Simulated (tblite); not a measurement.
# Geometry relaxation of Si₂NH₇O₂

The run: geometry relaxation of Si₂NH₇O₂, SMILES N[SiH2]O[SiH2]O. Method and program: GFN2-xTB geometry optimisation, gas phase (tblite 0.8.0).

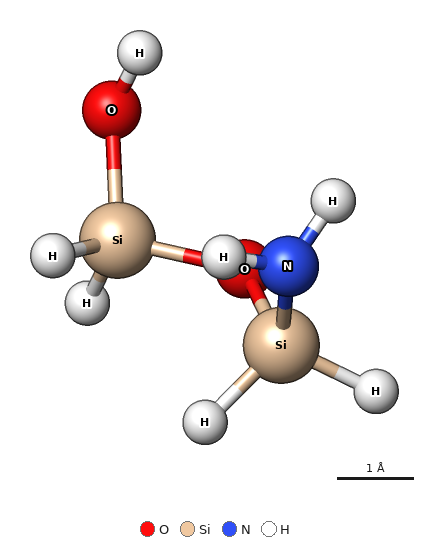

Fig. 1: The structure as given in the input (ball-and-stick view, seen at a tilt).

**Results in brief**

- outcome: converged
- total energy: −496.9149 eV
- hardware: 1 CPU thread, shared host
- wall time: 2 s
- peak memory: 0.18 GiB

**Input file**
```
{"job": {"kind": "relax", "xc": "GFN2-xTB", "basis": "xTB"}, "charge": 0, "multiplicity": 1}
O      2.126281    -2.202787     0.037604
Si     1.169950    -1.266811    -1.149132
O     -0.247409    -0.594701    -0.320099
Si    -0.897427     1.054378    -0.577760
N     -0.016998     2.223730     0.498626
H      2.409334    -1.850800     0.927114
H      0.744268    -2.121359    -2.192168
H      1.964190    -0.216550    -1.671975
H     -2.283258     1.070212    -0.297370
H     -0.673745     1.424411    -1.953538
H      0.013702     1.964152     1.515354
H      0.834502     2.633731     0.139281
```

The first line tells a small driver script what to run in tblite; the rest is the geometry in Å.

Launched with:
```bash
OMP_NUM_THREADS=1 python <driver script> task.json out
```

**Output**
```
step      E/eV     max force
  0    -495.59941    4.260
  1    -496.18009    1.979
  2    -496.50022    1.313
  3    -496.56159    0.960
  4    -496.66861    0.593
  5    -496.68693    0.491
  6    -496.74073    0.578
  7    -496.77381    0.720
  8    -496.79441    0.385
  9    -496.80055    0.167
 10    -496.80482    0.208
 11    -496.81115    0.405
 12    -496.82044    0.481
 13    -496.82811    0.326
 14    -496.83318    0.166
 15    -496.83684    0.153
 16    -496.84128    0.314
 17    -496.84745    0.381
 18    -496.85363    0.275
 19    -496.85803    0.196
 20    -496.86150    0.192
 21    -496.86558    0.251
 22    -496.87076    0.309
 23    -496.87662    0.250
 24    -496.88187    0.233
 25    -496.88588    0.206
 26    -496.88934    0.165
 27    -496.89316    0.156
 28    -496.89742    0.149
 29    -496.90124    0.147
 30    -496.90328    0.122
 31    -496.90416    0.099
 32    -496.90490    0.105
 33    -496.90583    0.095
 34    -496.90679    0.080
 35    -496.90757    0.052
 36    -496.90779    0.041
 37    -496.90808    0.042
 38    -496.90833    0.044
 39    -496.90870    0.049
 40    -496.90900    0.042
 41    -496.90918    0.025
 42    -496.90928    0.023
 43    -496.90936    0.024
 44    -496.90945    0.033
 45    -496.90954    0.024
 46    -496.90960    0.017
 47    -496.90964    0.015
 48    -496.90968    0.021
 49    -496.90976    0.034
 50    -496.90989    0.039
 51    -496.91009    0.035
 52    -496.91030    0.036
 53    -496.91049    0.039
 54    -496.91066    0.043
 55    -496.91081    0.040
 56    -496.91092    0.025
 57    -496.91100    0.020
 58    -496.91108    0.027
 59    -496.91119    0.044
 60    -496.91138    0.054
 61    -496.91162    0.046
 62    -496.91180    0.023
 63    -496.91189    0.022
 64    -496.91195    0.022
 65    -496.91202    0.041
 66    -496.91213    0.038
 67    -496.91234    0.034
 68    -496.91251    0.029
 69    -496.91258    0.020
 70    -496.91265    0.018
 71    -496.91272    0.021
 72    -496.91279    0.020
 73    -496.91286    0.028
 74    -496.91293    0.022
 75    -496.91306    0.025
 76    -496.91328    0.041
 77    -496.91352    0.045
 78    -496.91380    0.041
 79    -496.91397    0.023
 80    -496.91402    0.035
 81    -496.91406    0.017
 82    -496.91409    0.015
 83    -496.91412    0.014
 84    -496.91415    0.016
 85    -496.91420    0.028
 86    -496.91425    0.030
 87    -496.91428    0.017
 88    -496.91429    0.009
 89    -496.91430    0.008
 90    -496.91431    0.012
 91    -496.91432    0.015
 92    -496.91434    0.019
 93    -496.91437    0.028
 94    -496.91443    0.035
 95    -496.91450    0.033
 96    -496.91456    0.027
 97    -496.91460    0.015
 98    -496.91463    0.012
 99    -496.91464    0.012
100    -496.91466    0.016
101    -496.91468    0.014
102    -496.91470    0.011
103    -496.91471    0.009
104    -496.91473    0.014
105    -496.91476    0.018
106    -496.91479    0.022
107    -496.91483    0.021
108    -496.91486    0.015
109    -496.91488    0.015
110    -496.91489    0.012
111    -496.91490    0.009
112    -496.91491    0.004
```

**Trajectory as extended XYZ (Å, eV, eV/Å), 18 of the 29 frames kept, from step=0 to step=112**
```
12
Properties=species:S:1:pos:R:3:forces:R:3 step=0 energy=-495.59941
O     2.1263   -2.2028    0.0376   -1.1040   1.8750  -0.6270
Si    1.1700   -1.2668   -1.1491   -0.7890  -0.4940   4.1580
O    -0.2474   -0.5947   -0.3201    1.3630   1.3880  -1.8080
Si   -0.8974    1.0544   -0.5778    2.6650  -0.9280   1.5490
N    -0.0170    2.2237    0.4986   -1.2930  -1.5730  -0.1020
H     2.4093   -1.8508    0.9271   -0.7450  -0.3690  -1.7150
H     0.7443   -2.1214   -2.1922   -0.3250  -0.7420  -0.3310
H     1.9642   -0.2166   -1.6720    0.5940   0.7480  -0.1190
H    -2.2833    1.0702   -0.2974   -0.7660  -0.2410   0.4630
H    -0.6737    1.4244   -1.9535    0.2420   0.0990  -0.2780
H     0.0137    1.9642    1.5154    0.2610   0.4590  -1.5750
H     0.8345    2.6337    0.1393   -0.1050  -0.2210   0.3870
12
Properties=species:S:1:pos:R:3:forces:R:3 step=8 energy=-496.79441
O     1.9328   -2.1308   -0.0245    0.0280  -0.1290   0.0320
Si    1.1607   -1.2004   -1.0925   -0.1320  -0.0950  -0.0790
O    -0.1265   -0.4668   -0.4223   -0.0220   0.2360  -0.1760
Si   -0.8121    1.0221   -0.5762    0.1340  -0.3470  -0.0990
N    -0.0474    2.1462    0.4651   -0.1080   0.1810  -0.0090
H     2.3076   -1.8179    0.7909    0.0040   0.0900   0.1170
H     0.6931   -2.2036   -2.0359   -0.0040   0.1080  -0.0140
H     2.0453   -0.1562   -1.6172    0.0200  -0.0940  -0.0070
H    -2.1960    0.9027   -0.1712   -0.0850  -0.1710   0.0760
H    -0.5934    1.4519   -1.9553   -0.0410   0.0840   0.0730
H    -0.0073    1.9724    1.4552    0.0370   0.0190   0.0020
H     0.7865    2.5979    0.1400    0.1700   0.1180   0.0840
12
Properties=species:S:1:pos:R:3:forces:R:3 step=12 energy=-496.82044
O     1.9204   -2.1469   -0.0129    0.0040   0.1220   0.1120
Si    1.1627   -1.2163   -1.1014    0.1980  -0.0460   0.0520
O    -0.1120   -0.4506   -0.4581    0.0650  -0.1730   0.0340
Si   -0.8057    1.0126   -0.5810   -0.1620   0.4240   0.1600
N    -0.0623    2.1811    0.4552    0.0910  -0.0390  -0.0510
H     2.2918   -1.7965    0.7953   -0.0760  -0.0410  -0.0810
H     0.6777   -2.2000   -2.0381   -0.0510  -0.0730  -0.1480
H     2.0598   -0.1749   -1.6155    0.0260  -0.1400  -0.0120
H    -2.1909    0.8404   -0.1442    0.2060  -0.0770  -0.0270
H    -0.5961    1.4787   -1.9471   -0.0780   0.0710   0.0140
H    -0.0061    1.9767    1.4430   -0.0510   0.0340  -0.0800
H     0.8041    2.6133    0.1606   -0.1720  -0.0610   0.0290
12
Properties=species:S:1:pos:R:3:forces:R:3 step=20 energy=-496.86150
O     1.8766   -2.1494    0.0324   -0.0290  -0.0590   0.0120
Si    1.1775   -1.2633   -1.1301    0.1920   0.0000  -0.0170
O    -0.0495   -0.4028   -0.5261    0.0770  -0.0840  -0.0360
Si   -0.7881    1.0438   -0.5791   -0.0900   0.0610   0.0420
N    -0.0734    2.2182    0.4578   -0.0050  -0.0390  -0.0250
H     2.2346   -1.7592    0.8270   -0.0730  -0.0240  -0.0550
H     0.6519   -2.2153   -2.0914    0.0290  -0.0230   0.0790
H     2.1509   -0.3016   -1.6458    0.0580  -0.0230  -0.0920
H    -2.1017    0.6868   -0.0778   -0.1030   0.0960   0.0320
H    -0.6767    1.5943   -1.9229   -0.0430   0.0060  -0.0250
H    -0.0500    2.0163    1.4454    0.0520   0.0850  -0.0110
H     0.7912    2.6497    0.1665   -0.0650   0.0030   0.0960
12
Properties=species:S:1:pos:R:3:forces:R:3 step=28 energy=-496.89742
O     1.8112   -2.1842    0.0631    0.0040   0.1020  -0.0760
Si    1.2539   -1.2996   -1.1798    0.0400   0.0130  -0.0650
O     0.0791   -0.3159   -0.6591    0.0760  -0.0280  -0.0670
Si   -0.7926    1.0534   -0.5635    0.1010  -0.0290   0.0280
N    -0.0949    2.2286    0.4745   -0.0140   0.1100   0.0600
H     2.1208   -1.7511    0.8550   -0.0170  -0.0640   0.0220
H     0.6670   -2.2708   -2.0865    0.0280  -0.0100   0.0490
H     2.3250   -0.4703   -1.7537   -0.1050  -0.0750   0.0750
H    -2.0501    0.6156    0.0100   -0.0910   0.0020   0.0500
H    -0.8191    1.6935   -1.8678   -0.0290  -0.0160  -0.1250
H    -0.0979    2.1071    1.4719   -0.0180  -0.0360   0.0670
H     0.7409    2.7113    0.1917    0.0250   0.0320  -0.0190
12
Properties=species:S:1:pos:R:3:forces:R:3 step=32 energy=-496.90490
O     1.7847   -2.1808    0.0632    0.0240  -0.0030   0.0120
Si    1.2817   -1.3138   -1.2114   -0.0460  -0.0240   0.0350
O     0.1483   -0.2603   -0.7418   -0.0020   0.0360   0.0020
Si   -0.7809    1.0598   -0.5497   -0.0340   0.0180  -0.0490
N    -0.1095    2.2540    0.4885   -0.0310  -0.0110   0.0020
H     2.0648   -1.7600    0.8718   -0.0090  -0.0230   0.0060
H     0.6745   -2.3060   -2.0763   -0.0180  -0.0220  -0.0160
H     2.3888   -0.5536   -1.7844    0.0130   0.0470  -0.0150
H    -2.0205    0.5786    0.0543    0.1020   0.0210  -0.0110
H    -0.8848    1.7202   -1.8464   -0.0210  -0.0480  -0.0340
H    -0.1259    2.1351    1.4873    0.0410   0.0080   0.0030
H     0.7221    2.7443    0.2009   -0.0210   0.0010   0.0640
12
Properties=species:S:1:pos:R:3:forces:R:3 step=40 energy=-496.90900
O     1.7808   -2.1858    0.0631   -0.0170   0.0200   0.0020
Si    1.2858   -1.3195   -1.2159    0.0280  -0.0230  -0.0100
O     0.1793   -0.2285   -0.7717    0.0220  -0.0170   0.0220
Si   -0.7708    1.0717   -0.5601   -0.0290   0.0220   0.0200
N    -0.1217    2.2672    0.4929    0.0190  -0.0030  -0.0050
H     2.0384   -1.7725    0.8828   -0.0010  -0.0060   0.0020
H     0.6711   -2.3194   -2.0690   -0.0220   0.0090  -0.0020
H     2.4001   -0.5729   -1.7975    0.0050   0.0100  -0.0030
H    -1.9797    0.5654    0.0770    0.0110   0.0000  -0.0060
H    -0.9186    1.7130   -1.8611    0.0010  -0.0070  -0.0080
H    -0.1316    2.1314    1.4902   -0.0110  -0.0200  -0.0040
H     0.7102    2.7674    0.2252   -0.0080   0.0150  -0.0070
12
Properties=species:S:1:pos:R:3:forces:R:3 step=48 energy=-496.90968
O     1.7780   -2.1860    0.0642    0.0040  -0.0030  -0.0070
Si    1.2895   -1.3197   -1.2170    0.0030  -0.0040   0.0060
O     0.1899   -0.2252   -0.7640    0.0030   0.0000   0.0080
Si   -0.7671    1.0715   -0.5619   -0.0190   0.0060   0.0070
N    -0.1201    2.2672    0.4912   -0.0060   0.0050   0.0040
H     2.0344   -1.7770    0.8864   -0.0050   0.0020  -0.0100
H     0.6622   -2.3135   -2.0688   -0.0050   0.0080   0.0010
H     2.4016   -0.5721   -1.8025    0.0050  -0.0090   0.0040
H    -1.9748    0.5661    0.0786    0.0110  -0.0050  -0.0070
H    -0.9226    1.7047   -1.8658    0.0090  -0.0030  -0.0050
H    -0.1329    2.1208    1.4867    0.0080   0.0010   0.0080
H     0.7053    2.7806    0.2289   -0.0080   0.0010  -0.0100
12
Properties=species:S:1:pos:R:3:forces:R:3 step=52 energy=-496.91030
O     1.7692   -2.1879    0.0628    0.0040  -0.0320   0.0160
Si    1.2962   -1.3218   -1.2238    0.0020  -0.0220   0.0040
O     0.2275   -0.1986   -0.7678    0.0120  -0.0020  -0.0140
Si   -0.7616    1.0724   -0.5602    0.0020   0.0010   0.0200
N    -0.1320    2.2766    0.4934   -0.0080   0.0150   0.0140
H     2.0084   -1.7785    0.8900   -0.0040   0.0020  -0.0140
H     0.6431   -2.3041   -2.0712    0.0020   0.0180   0.0110
H     2.4310   -0.6129   -1.8124   -0.0090   0.0180  -0.0080
H    -1.9520    0.5391    0.0890   -0.0030  -0.0020  -0.0080
H    -0.9373    1.7043   -1.8613    0.0040   0.0020  -0.0160
H    -0.1303    2.1211    1.4875    0.0000  -0.0020   0.0210
H     0.6811    2.8080    0.2298   -0.0030   0.0050  -0.0260
12
Properties=species:S:1:pos:R:3:forces:R:3 step=60 energy=-496.91138
O     1.7636   -2.2057    0.0597   -0.0090   0.0000  -0.0020
Si    1.3073   -1.3276   -1.2260   -0.0200  -0.0140  -0.0030
O     0.2891   -0.1625   -0.7576    0.0030   0.0000  -0.0030
Si   -0.7470    1.0719   -0.5553   -0.0280  -0.0390   0.0260
N    -0.1553    2.2926    0.5014   -0.0040   0.0090  -0.0050
H     1.9754   -1.7908    0.8917    0.0060  -0.0160   0.0010
H     0.6100   -2.2790   -2.0733    0.0060   0.0000   0.0130
H     2.4562   -0.6547   -1.8275    0.0030   0.0190  -0.0050
H    -1.9283    0.5107    0.0905    0.0190  -0.0060  -0.0130
H    -0.9445    1.6906   -1.8591    0.0110   0.0150  -0.0130
H    -0.1140    2.1179    1.4919    0.0030   0.0080   0.0040
H     0.6309    2.8542    0.2194    0.0070   0.0220   0.0010
12
Properties=species:S:1:pos:R:3:forces:R:3 step=64 energy=-496.91195
O     1.7491   -2.2182    0.0575   -0.0070   0.0020   0.0000
Si    1.3127   -1.3327   -1.2304    0.0060   0.0150   0.0030
O     0.3400   -0.1309   -0.7574   -0.0190  -0.0100  -0.0020
Si   -0.7357    1.0679   -0.5508    0.0060   0.0170  -0.0080
N    -0.1737    2.3050    0.5039    0.0080   0.0020   0.0030
H     1.9512   -1.8048    0.8928    0.0110  -0.0190  -0.0020
H     0.5871   -2.2694   -2.0699    0.0040   0.0020   0.0040
H     2.4715   -0.6799   -1.8364    0.0000  -0.0110  -0.0040
H    -1.9001    0.4755    0.0948   -0.0030  -0.0120  -0.0050
H    -0.9455    1.6918   -1.8518    0.0000  -0.0090   0.0040
H    -0.1045    2.1224    1.4918   -0.0010   0.0100   0.0010
H     0.5914    2.8910    0.2118   -0.0070   0.0130   0.0050
12
Properties=species:S:1:pos:R:3:forces:R:3 step=72 energy=-496.91279
O     1.7355   -2.2394    0.0495   -0.0010  -0.0110  -0.0020
Si    1.3173   -1.3325   -1.2289    0.0000  -0.0180  -0.0080
O     0.3896   -0.1023   -0.7400   -0.0030  -0.0020  -0.0010
Si   -0.7190    1.0682   -0.5446    0.0020   0.0040  -0.0080
N    -0.1926    2.3207    0.5099   -0.0060   0.0030  -0.0020
H     1.9392   -1.8463    0.8939    0.0130  -0.0010  -0.0040
H     0.5601   -2.2459   -2.0667   -0.0040   0.0030   0.0020
H     2.4861   -0.7152   -1.8504    0.0120   0.0040   0.0080
H    -1.8723    0.4380    0.0852   -0.0070   0.0090   0.0160
H    -0.9407    1.6809   -1.8485    0.0040   0.0040   0.0000
H    -0.0850    2.1347    1.4937   -0.0050   0.0020  -0.0040
H     0.5253    2.9565    0.2027   -0.0060   0.0040   0.0030
12
Properties=species:S:1:pos:R:3:forces:R:3 step=80 energy=-496.91402
O     1.7438   -2.2735    0.0337   -0.0090  -0.0110  -0.0040
Si    1.3093   -1.3372   -1.2172   -0.0110   0.0070  -0.0020
O     0.3669   -0.1301   -0.6974    0.0000   0.0120   0.0120
Si   -0.7178    1.0699   -0.5434    0.0090  -0.0030  -0.0050
N    -0.2018    2.3294    0.5064   -0.0250  -0.0090   0.0050
H     2.0033   -1.9004    0.8717    0.0060   0.0010   0.0010
H     0.5510   -2.2349   -2.0704    0.0100  -0.0040   0.0020
H     2.4737   -0.6954   -1.8226    0.0090   0.0010  -0.0070
H    -1.8923    0.4673    0.0736   -0.0100  -0.0020   0.0040
H    -0.8968    1.6759   -1.8572   -0.0040  -0.0040   0.0000
H    -0.0744    2.1473    1.4882   -0.0020  -0.0040   0.0040
H     0.4786    2.9994    0.1906    0.0280   0.0170  -0.0110
12
Properties=species:S:1:pos:R:3:forces:R:3 step=84 energy=-496.91415
O     1.7443   -2.2718    0.0336   -0.0060   0.0050   0.0000
Si    1.3082   -1.3356   -1.2172    0.0080   0.0010   0.0060
O     0.3580   -0.1344   -0.6976    0.0100   0.0000   0.0080
Si   -0.7205    1.0706   -0.5443   -0.0120   0.0040   0.0100
N    -0.2000    2.3287    0.5055    0.0040   0.0090  -0.0020
H     2.0084   -1.8975    0.8700    0.0030  -0.0050  -0.0070
H     0.5575   -2.2399   -2.0697    0.0050   0.0000  -0.0050
H     2.4723   -0.6890   -1.8209   -0.0110  -0.0050   0.0020
H    -1.8988    0.4759    0.0752    0.0050  -0.0010  -0.0050
H    -0.8977    1.6746   -1.8589   -0.0040   0.0010  -0.0040
H    -0.0784    2.1446    1.4880   -0.0010   0.0040  -0.0070
H     0.4901    2.9914    0.1922   -0.0020  -0.0120   0.0050
12
Properties=species:S:1:pos:R:3:forces:R:3 step=92 energy=-496.91434
O     1.7423   -2.2778    0.0314    0.0010   0.0020   0.0030
Si    1.3049   -1.3341   -1.2130    0.0140   0.0100   0.0060
O     0.3576   -0.1357   -0.6811    0.0000   0.0020  -0.0040
Si   -0.7218    1.0713   -0.5431    0.0000   0.0070  -0.0130
N    -0.2038    2.3334    0.5036    0.0040  -0.0010  -0.0010
H     2.0228   -1.9081    0.8645   -0.0010  -0.0070  -0.0080
H     0.5586   -2.2348   -2.0724   -0.0080  -0.0010  -0.0010
H     2.4668   -0.6838   -1.8163   -0.0030  -0.0010   0.0030
H    -1.9038    0.4789    0.0704   -0.0010   0.0000   0.0000
H    -0.8927    1.6706   -1.8620    0.0010  -0.0110   0.0150
H    -0.0779    2.1466    1.4852   -0.0030   0.0070  -0.0040
H     0.4905    2.9912    0.1889   -0.0010  -0.0060   0.0030
12
Properties=species:S:1:pos:R:3:forces:R:3 step=100 energy=-496.91466
O     1.7314   -2.2931    0.0246   -0.0010  -0.0010   0.0070
Si    1.3080   -1.3300   -1.2090   -0.0090   0.0060  -0.0020
O     0.3778   -0.1194   -0.6738   -0.0010  -0.0010   0.0000
Si   -0.7205    1.0716   -0.5404    0.0110  -0.0060  -0.0090
N    -0.2125    2.3449    0.4974   -0.0010   0.0020   0.0040
H     2.0413   -1.9417    0.8549   -0.0010   0.0020  -0.0020
H     0.5452   -2.2162   -2.0694    0.0010  -0.0010  -0.0080
H     2.4785   -0.6913   -1.8070   -0.0010   0.0010   0.0000
H    -1.8967    0.4701    0.0751    0.0010  -0.0010   0.0060
H    -0.9026    1.6623   -1.8609    0.0030  -0.0080   0.0000
H    -0.0974    2.1676    1.4819   -0.0010   0.0080   0.0020
H     0.4909    2.9928    0.1826   -0.0010  -0.0010   0.0030
12
Properties=species:S:1:pos:R:3:forces:R:3 step=104 energy=-496.91473
O     1.7258   -2.2964    0.0230   -0.0030  -0.0060  -0.0040
Si    1.3079   -1.3293   -1.2097    0.0070  -0.0090   0.0040
O     0.3866   -0.1136   -0.6718   -0.0010  -0.0010  -0.0030
Si   -0.7179    1.0713   -0.5399   -0.0070   0.0030   0.0110
N    -0.2164    2.3486    0.4968    0.0000  -0.0020  -0.0060
H     2.0442   -1.9498    0.8521   -0.0010   0.0070   0.0000
H     0.5412   -2.2116   -2.0710    0.0050   0.0070  -0.0030
H     2.4825   -0.6950   -1.8046   -0.0050  -0.0020  -0.0030
H    -1.8908    0.4664    0.0793    0.0020   0.0000   0.0020
H    -0.9048    1.6572   -1.8619    0.0050  -0.0050   0.0020
H    -0.1039    2.1760    1.4825   -0.0050   0.0010  -0.0040
H     0.4891    2.9938    0.1812    0.0040   0.0070   0.0040
12
Properties=species:S:1:pos:R:3:forces:R:3 step=112 energy=-496.91491
O     1.7110   -2.3032    0.0221    0.0030   0.0000  -0.0020
Si    1.3114   -1.3307   -1.2124    0.0000   0.0020   0.0030
O     0.4095   -0.0990   -0.6772   -0.0010  -0.0010   0.0010
Si   -0.7117    1.0693   -0.5356    0.0000  -0.0010   0.0030
N    -0.2213    2.3562    0.4939   -0.0030  -0.0020  -0.0020
H     2.0385   -1.9572    0.8480   -0.0030  -0.0010   0.0000
H     0.5346   -2.1998   -2.0775   -0.0010  -0.0030  -0.0020
H     2.4951   -0.7132   -1.8061    0.0010   0.0010   0.0000
H    -1.8724    0.4525    0.0948    0.0030   0.0010  -0.0010
H    -0.9133    1.6467   -1.8591    0.0000   0.0000   0.0020
H    -0.1237    2.1946    1.4829    0.0000   0.0020  -0.0010
H     0.4858    3.0014    0.1821    0.0020   0.0020   0.0000
```

Hardware: one thread of Arm Neoverse V1. The machine was shared with other jobs.
